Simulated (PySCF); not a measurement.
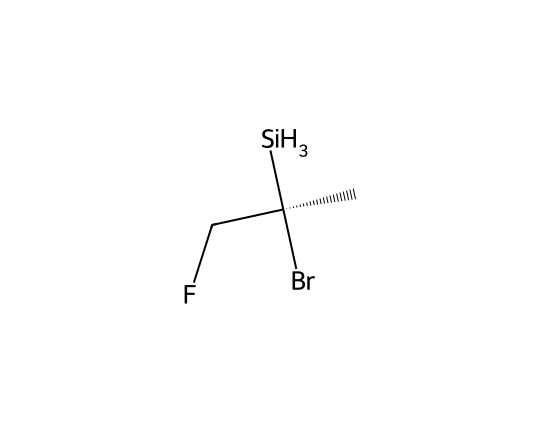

The geometry was computed by an optimisation with GFN2-xTB. No frequency run is at hand to confirm it as a minimum. Properties computed with CAM-B3LYP/def2-SVPD, gas phase (PySCF 2.14.0). Excitations: vertical, linear response.

Predict the main results.

The species is C3H8BrFSi (`C[C@]([SiH3])(Br)CF`).
- dipole moment: 0.62 D
- HOMO energy (Kohn–Sham orbital): −9.27 eV
- LUMO energy (Kohn–Sham orbital): 0.31 eV
- HOMO–LUMO gap: 9.58 eV
- mean static polarisability: 85.7 bohr³
- lowest vertical singlet excitation: 5.73 eV
- its oscillator strength: 0.007
- brightest of the 8 lowest singlets: 8.08 eV
- its oscillator strength: 0.23

The geometry is semi-empirical. Around Br, Si such bond lengths and angles can be off by a tenth of an ångström or more and by several degrees, and values that hang on the shape move with them.

The TDDFT CAM-B3LYP/def2-SVPD run behind this (14 atoms in its input) took 61 s on one thread of Arm Neoverse V1, with a peak memory of 0.96 GiB. The host was shared with other jobs, which can slow a run.
